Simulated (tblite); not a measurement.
C4H8F3OSi: geometry relaxation (part 1 of 4)

- system: C4H8F3OSi, multiplicity 2
- method: GFN2-xTB geometry optimisation, gas phase (tblite 0.8.0)

It belongs to a series of runs on one base structure; here: H removed from sp3 C.

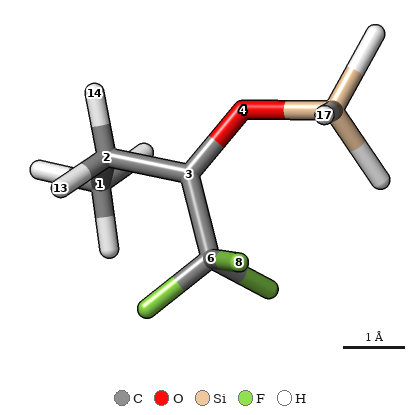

The starting structure (stick view, seen at a tilt; atoms are numbered from 1 in the order of the input). Bond lengths as drawn: C–C 1.49 to 1.51 Å, C–F 1.35 to 1.37 Å, C–H 1.09 to 1.11 Å, C–O 1.40 Å, H–Si 1.48 to 1.49 Å and O–Si 1.67 Å.

## The input
```
{"job": {"kind": "relax", "xc": "GFN2-xTB", "basis": "xTB"}, "charge": 0, "multiplicity": 2}
C     -2.118300     0.309700    -0.989900
C     -1.232200     0.991600     0.025400
C      0.043700     0.213700     0.271000
O      1.124600     0.623300    -0.510200
Si     2.673800     0.042200    -0.298100
C     -0.009400    -1.022600     1.106500
F     -1.210600    -1.197400     1.700800
F      0.920700    -0.985800     2.110300
F      0.239800    -2.140600     0.377700
H     -3.033900     0.909400    -1.145300
H     -1.620500     0.202400    -1.954300
H     -2.441600    -0.685800    -0.652800
H     -1.772300     1.113400     0.990500
H     -0.977000     1.995600    -0.318200
H      3.551300     0.642800    -1.341600
H      2.680100    -1.431200    -0.421900
H      3.174600     0.431300     1.040300
```

The first line tells a small driver script what to run in tblite; the rest is the geometry in Å.

Command:
```bash
OMP_NUM_THREADS=1 python <driver script> task.json out
```

## Log
```
step      E/eV     max force
  0    -888.11534    2.252
  1    -888.25626    1.156
  2    -888.31491    0.715
  3    -888.34497    0.435
  4    -888.35996    0.408
  5    -888.37551    0.364
  6    -888.39252    0.368
  7    -888.40575    0.272
  8    -888.41469    0.275
  9    -888.42236    0.259
 10    -888.42942    0.248
 11    -888.43491    0.223
 12    -888.43852    0.166
 13    -888.44119    0.122
 14    -888.44365    0.143
 15    -888.44596    0.113
 16    -888.44774    0.100
 17    -888.44898    0.083
 18    -888.44992    0.077
 19    -888.45065    0.067
 20    -888.45122    0.052
 21    -888.45175    0.061
 22    -888.45227    0.062
 23    -888.45274    0.058
 24    -888.45317    0.052
 25    -888.45362    0.054
 26    -888.45414    0.063
 27    -888.45466    0.065
 28    -888.45512    0.047
 29    -888.45546    0.044
 30    -888.45571    0.041
 31    -888.45589    0.040
 32    -888.45602    0.036
 33    -888.45614    0.032
 34    -888.45630    0.035
 35    -888.45652    0.052
 36    -888.45675    0.047
 37    -888.45694    0.034
 38    -888.45709    0.034
 39    -888.45725    0.035
 40    -888.45742    0.041
 41    -888.45756    0.027
 42    -888.45766    0.022
 43    -888.45777    0.029
 44    -888.45793    0.045
 45    -888.45812    0.042
 46    -888.45831    0.032
 47    -888.45847    0.035
 48    -888.45864    0.035
 49    -888.45887    0.048
 50    -888.45913    0.042
 51    -888.45935    0.036
 52    -888.45951    0.030
 53    -888.45968    0.040
 54    -888.45988    0.040
 55    -888.46008    0.031
 56    -888.46026    0.025
 57    -888.46042    0.033
 58    -888.46061    0.042
 59    -888.46084    0.042
 60    -888.46106    0.039
 61    -888.46123    0.030
 62    -888.46138    0.035
 63    -888.46152    0.030
 64    -888.46163    0.026
 65    -888.46172    0.028
 66    -888.46181    0.035
 67    -888.46193    0.037
 68    -888.46212    0.025
 69    -888.46221    0.023
 70    -888.46228    0.021
 71    -888.46234    0.025
 72    -888.46241    0.018
 73    -888.46247    0.016
 74    -888.46251    0.018
 75    -888.46255    0.023
 76    -888.46260    0.025
 77    -888.46265    0.019
 78    -888.46269    0.017
 79    -888.46273    0.017
 80    -888.46276    0.015
 81    -888.46280    0.017
 82    -888.46284    0.014
 83    -888.46287    0.011
 84    -888.46289    0.012
 85    -888.46292    0.012
 86    -888.46294    0.013
 87    -888.46296    0.013
 88    -888.46298    0.011
 89    -888.46301    0.013
 90    -888.46304    0.012
 91    -888.46306    0.010
```

## Trajectory as extended XYZ (Å, eV, eV/Å), 48 of the 92 frames kept, from step=0 to step=91
```
17
Properties=species:S:1:pos:R:3:forces:R:3 step=0 energy=-888.11534
C    -2.1183    0.3097   -0.9899   -1.0790  -0.3020  -0.4740
C    -1.2322    0.9916    0.0254    0.5550   0.0290   1.0360
C     0.0437    0.2137    0.2710    0.0770   1.3640  -1.1870
O     1.1246    0.6233   -0.5102   -0.7860  -1.3520   1.6210
Si    2.6738    0.0422   -0.2981    0.6040  -0.1090  -0.0700
C    -0.0094   -1.0226    1.1065    0.3290   0.5810  -0.2850
F    -1.2106   -1.1974    1.7008    0.6790   0.0880  -0.3360
F     0.9207   -0.9858    2.1103   -0.3490  -0.3360  -0.3530
F     0.2398   -2.1406    0.3777   -0.0110   0.0130   0.4360
H    -3.0339    0.9094   -1.1453    0.4220  -0.2420   0.0570
H    -1.6205    0.2024   -1.9543    0.0310   0.0260   0.1560
H    -2.4416   -0.6858   -0.6528    0.1990   0.3200  -0.0640
H    -1.7723    1.1134    0.9905    0.1980  -0.1950  -0.4740
H    -0.9770    1.9956   -0.3182    0.1590  -0.1050  -0.0820
H     3.5513    0.6428   -1.3416   -0.7290  -0.0790   0.3070
H     2.6801   -1.4312   -0.4219   -0.0600   0.3410  -0.0030
H     3.1746    0.4313    1.0403   -0.2360  -0.0420  -0.2860
17
Properties=species:S:1:pos:R:3:forces:R:3 step=2 energy=-888.31491
C    -2.1395    0.3043   -0.9984    0.2270   0.1010   0.1250
C    -1.2216    0.9940    0.0431   -0.2300   0.0960  -0.3630
C     0.0381    0.2423    0.2488   -0.1910  -0.2490   0.3000
O     1.1168    0.5820   -0.4652    0.5420  -0.3760   0.2760
Si    2.6885    0.0379   -0.2983   -0.0060  -0.1690   0.1770
C     0.0003   -0.9988    1.0926    0.0040   0.2500  -0.2120
F    -1.1889   -1.1930    1.6891    0.1840   0.1870  -0.1890
F     0.9113   -0.9960    2.0986    0.0480  -0.0300  -0.1790
F     0.2403   -2.1393    0.3913    0.0850   0.0930   0.0830
H    -3.0262    0.9051   -1.1446   -0.1540   0.0890  -0.0350
H    -1.6200    0.2032   -1.9490   -0.0010   0.0090   0.0590
H    -2.4369   -0.6793   -0.6539   -0.0030  -0.0750   0.0430
H    -1.7677    1.1065    0.9802   -0.0180  -0.1190   0.0640
H    -0.9723    1.9915   -0.3204    0.0690   0.0020  -0.0550
H     3.5254    0.6418   -1.3329   -0.4790   0.1190  -0.0160
H     2.6784   -1.4205   -0.4222    0.0070   0.0600  -0.0250
H     3.1669    0.4302    1.0313   -0.0810   0.0130  -0.0540
17
Properties=species:S:1:pos:R:3:forces:R:3 step=4 energy=-888.35996
C    -2.1390    0.3070   -0.9964    0.0020   0.0350   0.0010
C    -1.2275    0.9987    0.0340   -0.0010   0.0020  -0.0840
C     0.0308    0.2429    0.2521    0.0850  -0.0910   0.0570
O     1.1355    0.5503   -0.4347    0.0560   0.0690   0.0160
Si    2.6949    0.0269   -0.2886    0.0470  -0.1610   0.1670
C     0.0036   -0.9826    1.0802   -0.0480  -0.2140   0.1120
F    -1.1754   -1.1815    1.6766   -0.2130   0.1330   0.0080
F     0.9123   -0.9996    2.0859    0.2150   0.1230  -0.0450
F     0.2455   -2.1344    0.3982    0.1020   0.0230  -0.1570
H    -3.0302    0.9072   -1.1460   -0.0660   0.0120  -0.0230
H    -1.6195    0.2040   -1.9448    0.0090   0.0040  -0.0150
H    -2.4349   -0.6799   -0.6521    0.0080   0.0040   0.0330
H    -1.7669    1.0983    0.9789   -0.0130  -0.0340  -0.0060
H    -0.9670    1.9916   -0.3247    0.0320   0.0950  -0.0740
H     3.4911    0.6485   -1.3319   -0.3460   0.1750  -0.1270
H     2.6788   -1.4162   -0.4238    0.0710  -0.2270  -0.0330
H     3.1610    0.4310    1.0274    0.0610   0.0520   0.1700
17
Properties=species:S:1:pos:R:3:forces:R:3 step=6 energy=-888.39252
C    -2.1400    0.3114   -0.9959   -0.1560  -0.0610  -0.1290
C    -1.2298    1.0030    0.0223    0.2680  -0.0220   0.2510
C     0.0314    0.2378    0.2575    0.0460   0.1440  -0.1780
O     1.1533    0.5301   -0.4074   -0.2250   0.2140  -0.0540
Si    2.7049    0.0052   -0.2679    0.0770  -0.0170  -0.0050
C     0.0030   -0.9848    1.0785    0.0100  -0.0550   0.0860
F    -1.1809   -1.1625    1.6675   -0.1030  -0.0920   0.1210
F     0.9298   -0.9931    2.0716    0.0410   0.0500   0.0170
F     0.2574   -2.1292    0.3914   -0.0260  -0.0550  -0.0890
H    -3.0380    0.9092   -1.1489    0.0670  -0.0700   0.0010
H    -1.6187    0.2049   -1.9428   -0.0230  -0.0010  -0.0520
H    -2.4325   -0.6791   -0.6481    0.0180   0.1040  -0.0010
H    -1.7667    1.0892    0.9758    0.0510   0.0630  -0.1440
H    -0.9603    1.9983   -0.3340   -0.0190  -0.0300  -0.0070
H     3.4329    0.6683   -1.3408   -0.2890   0.0870  -0.0320
H     2.6855   -1.4324   -0.4278    0.1220  -0.2730  -0.0030
H     3.1618    0.4357    1.0390    0.1410   0.0130   0.2170
17
Properties=species:S:1:pos:R:3:forces:R:3 step=8 energy=-888.41469
C    -2.1433    0.3133   -0.9996    0.0480  -0.0040  -0.0180
C    -1.2211    1.0050    0.0209    0.0550  -0.0280   0.0250
C     0.0339    0.2365    0.2565   -0.0060   0.0600  -0.0930
O     1.1603    0.5289   -0.3934   -0.0290   0.1310  -0.0650
Si    2.7134   -0.0122   -0.2514   -0.0710   0.0410  -0.0190
C     0.0021   -0.9882    1.0806    0.0220   0.1260  -0.0600
F    -1.1889   -1.1542    1.6676    0.1740  -0.1940   0.0890
F     0.9446   -0.9855    2.0619   -0.1360  -0.0460   0.0160
F     0.2640   -2.1273    0.3820   -0.1300  -0.0090   0.0740
H    -3.0419    0.9081   -1.1514    0.0660  -0.0320   0.0100
H    -1.6198    0.2054   -1.9449   -0.0440  -0.0070  -0.0650
H    -2.4305   -0.6742   -0.6447   -0.0060   0.0510  -0.0080
H    -1.7644    1.0867    0.9676    0.0370   0.1060  -0.0530
H    -0.9563    2.0013   -0.3409   -0.0050  -0.0860   0.0370
H     3.3718    0.6885   -1.3496   -0.2100   0.0040   0.0500
H     2.6984   -1.4591   -0.4305    0.1310  -0.0230   0.0540
H     3.1709    0.4392    1.0594    0.1030  -0.0910   0.0240
17
Properties=species:S:1:pos:R:3:forces:R:3 step=10 energy=-888.42942
C    -2.1411    0.3143   -1.0031    0.1230   0.0250   0.0410
C    -1.2131    1.0041    0.0207   -0.1670   0.0130  -0.1830
C     0.0360    0.2388    0.2500   -0.0140  -0.0720   0.0630
O     1.1619    0.5401   -0.3921    0.1110  -0.0030  -0.0120
Si    2.7123   -0.0196   -0.2424   -0.1110   0.0080   0.0490
C     0.0026   -0.9841    1.0790    0.0100   0.0130  -0.0610
F    -1.1826   -1.1634    1.6750    0.1510  -0.0720   0.0240
F     0.9444   -0.9834    2.0583   -0.0630  -0.0280   0.0210
F     0.2584   -2.1270    0.3806   -0.0820   0.0190   0.0540
H    -3.0396    0.9054   -1.1520    0.0140   0.0440   0.0080
H    -1.6236    0.2050   -1.9514   -0.0220  -0.0110  -0.0430
H    -2.4299   -0.6681   -0.6433   -0.0080  -0.0460  -0.0020
H    -1.7607    1.0935    0.9599   -0.0060   0.0660   0.0700
H    -0.9541    1.9978   -0.3427    0.0460   0.0150  -0.0100
H     3.3214    0.7011   -1.3518   -0.1030   0.0000   0.0260
H     2.7161   -1.4763   -0.4277    0.0910   0.1840   0.0900
H     3.1844    0.4339    1.0731    0.0310  -0.1530  -0.1350
17
Properties=species:S:1:pos:R:3:forces:R:3 step=12 energy=-888.43852
C    -2.1365    0.3149   -1.0052   -0.0220  -0.0150  -0.0180
C    -1.2142    1.0044    0.0144   -0.0440   0.0390  -0.0390
C     0.0364    0.2397    0.2463   -0.0370  -0.0420   0.0660
O     1.1652    0.5462   -0.3894   -0.0270  -0.0450   0.0520
Si    2.7071   -0.0233   -0.2348   -0.0210   0.0350  -0.0050
C     0.0043   -0.9809    1.0750   -0.0040  -0.0980   0.0390
F    -1.1705   -1.1737    1.6818   -0.0510   0.0420   0.0200
F     0.9410   -0.9839    2.0571    0.0760   0.0120   0.0160
F     0.2501   -2.1267    0.3823    0.0190  -0.0290  -0.0540
H    -3.0358    0.9056   -1.1518   -0.0010   0.0500  -0.0020
H    -1.6273    0.2041   -1.9581    0.0030  -0.0140  -0.0140
H    -2.4294   -0.6658   -0.6428    0.0110  -0.0500  -0.0130
H    -1.7579    1.1019    0.9570   -0.0070   0.0250   0.0250
H    -0.9497    1.9965   -0.3449    0.0460   0.0640  -0.0570
H     3.2814    0.7091   -1.3514   -0.0170   0.0120  -0.0120
H     2.7334   -1.4770   -0.4201    0.0500   0.1360   0.0810
H     3.1954    0.4208    1.0744    0.0250  -0.1250  -0.0850
17
Properties=species:S:1:pos:R:3:forces:R:3 step=14 energy=-888.44365
C    -2.1359    0.3143   -1.0075   -0.0720  -0.0090  -0.0290
C    -1.2171    1.0073    0.0092    0.0900   0.0110   0.0940
C     0.0334    0.2378    0.2488   -0.0450   0.0110   0.0200
O     1.1645    0.5452   -0.3833   -0.1260  -0.0270   0.0620
Si    2.7030   -0.0221   -0.2320    0.0160   0.0790  -0.0760
C     0.0049   -0.9847    1.0753   -0.0200  -0.0360   0.0630
F    -1.1669   -1.1763    1.6865   -0.0870   0.0280   0.0290
F     0.9439   -0.9839    2.0570    0.0640  -0.0130  -0.0330
F     0.2471   -2.1285    0.3802    0.0410  -0.0300  -0.0360
H    -3.0338    0.9090   -1.1520   -0.0020   0.0080  -0.0140
H    -1.6291    0.2026   -1.9623    0.0020  -0.0090   0.0110
H    -2.4282   -0.6679   -0.6437    0.0160   0.0060  -0.0280
H    -1.7568    1.1080    0.9567   -0.0030   0.0250  -0.0590
H    -0.9443    1.9996   -0.3501    0.0120  -0.0090  -0.0440
H     3.2592    0.7142   -1.3518    0.0250   0.0360  -0.0470
H     2.7459   -1.4680   -0.4104    0.0290  -0.0230   0.0420
H     3.2031    0.4053    1.0695    0.0610  -0.0500   0.0450
17
Properties=species:S:1:pos:R:3:forces:R:3 step=15 energy=-888.44596
C    -2.1367    0.3140   -1.0091   -0.0400   0.0110  -0.0060
C    -1.2169    1.0091    0.0079    0.0770  -0.0130   0.0810
C     0.0307    0.2361    0.2514   -0.0390   0.0160   0.0140
O     1.1618    0.5443   -0.3790   -0.0990  -0.0210   0.0490
Si    2.7009   -0.0197   -0.2321    0.0150   0.0720  -0.0710
C     0.0045   -0.9879    1.0772   -0.0270   0.0160   0.0390
F    -1.1675   -1.1767    1.6897   -0.0470  -0.0010   0.0260
F     0.9474   -0.9841    2.0560    0.0230  -0.0390  -0.0540
F     0.2467   -2.1301    0.3780    0.0240  -0.0050   0.0110
H    -3.0332    0.9113   -1.1525   -0.0070  -0.0120  -0.0180
H    -1.6300    0.2016   -1.9643   -0.0030  -0.0020   0.0240
H    -2.4273   -0.6690   -0.6448    0.0090   0.0320  -0.0290
H    -1.7565    1.1119    0.9553   -0.0140   0.0330  -0.0690
H    -0.9411    2.0011   -0.3539    0.0020  -0.0560  -0.0260
H     3.2483    0.7180   -1.3536    0.0410   0.0500  -0.0650
H     2.7532   -1.4640   -0.4043    0.0170  -0.0650   0.0190
H     3.2087    0.3960    1.0681    0.0660  -0.0160   0.0750
17
Properties=species:S:1:pos:R:3:forces:R:3 step=17 energy=-888.44898
C    -2.1381    0.3149   -1.0107    0.0270   0.0290   0.0220
C    -1.2150    1.0106    0.0080   -0.0370  -0.0270  -0.0190
C     0.0255    0.2336    0.2566   -0.0060  -0.0030   0.0260
O     1.1551    0.5428   -0.3718    0.0320  -0.0140   0.0100
Si    2.6984   -0.0136   -0.2347    0.0250   0.0040  -0.0030
C     0.0024   -0.9915    1.0811   -0.0250   0.0360  -0.0090
F    -1.1699   -1.1780    1.6957    0.0230  -0.0360   0.0210
F     0.9529   -0.9865    2.0522   -0.0240  -0.0550  -0.0340
F     0.2467   -2.1318    0.3761   -0.0220   0.0250   0.0570
H    -3.0330    0.9138   -1.1541   -0.0150  -0.0180  -0.0140
H    -1.6314    0.2003   -1.9658    0.0010   0.0130   0.0250
H    -2.4260   -0.6690   -0.6476   -0.0130   0.0330  -0.0130
H    -1.7573    1.1194    0.9508   -0.0460   0.0410  -0.0170
H    -0.9364    2.0000   -0.3604    0.0110  -0.0730  -0.0080
H     3.2349    0.7263   -1.3597    0.0370   0.0500  -0.0550
H     2.7643   -1.4614   -0.3951   -0.0030  -0.0190  -0.0090
H     3.2199    0.3823    1.0696    0.0340   0.0130   0.0210
17
Properties=species:S:1:pos:R:3:forces:R:3 step=19 energy=-888.45065
C    -2.1382    0.3166   -1.0106    0.0050  -0.0010  -0.0020
C    -1.2158    1.0097    0.0082   -0.0510  -0.0040  -0.0300
C     0.0227    0.2328    0.2605    0.0220  -0.0020   0.0150
O     1.1526    0.5411   -0.3679    0.0670  -0.0050   0.0020
Si    2.6994   -0.0094   -0.2373    0.0430  -0.0240   0.0190
C    -0.0003   -0.9915    1.0831   -0.0030  -0.0180   0.0020
F    -1.1704   -1.1810    1.7002    0.0120  -0.0210   0.0240
F     0.9540   -0.9914    2.0487   -0.0040  -0.0200   0.0250
F     0.2452   -2.1316    0.3787   -0.0420  -0.0050   0.0060
H    -3.0337    0.9137   -1.1559   -0.0150  -0.0020  -0.0090
H    -1.6317    0.2006   -1.9648    0.0180   0.0200  -0.0010
H    -2.4263   -0.6669   -0.6500   -0.0270  -0.0030   0.0090
H    -1.7611    1.1258    0.9475   -0.0480   0.0300   0.0160
H    -0.9335    1.9948   -0.3641    0.0240  -0.0140  -0.0170
H     3.2341    0.7327   -1.3660    0.0020   0.0160   0.0030
H     2.7687   -1.4607   -0.3913   -0.0090   0.0330  -0.0230
H     3.2272    0.3768    1.0711    0.0070   0.0200  -0.0390
```

Timing: the GFN2-xTB geometry optimisation behind this (17 atoms in its input) took 0.65 s of wall time on one thread of Arm Neoverse V1, with a peak memory of 0.18 GiB. The host was shared with other jobs, which can slow a run.
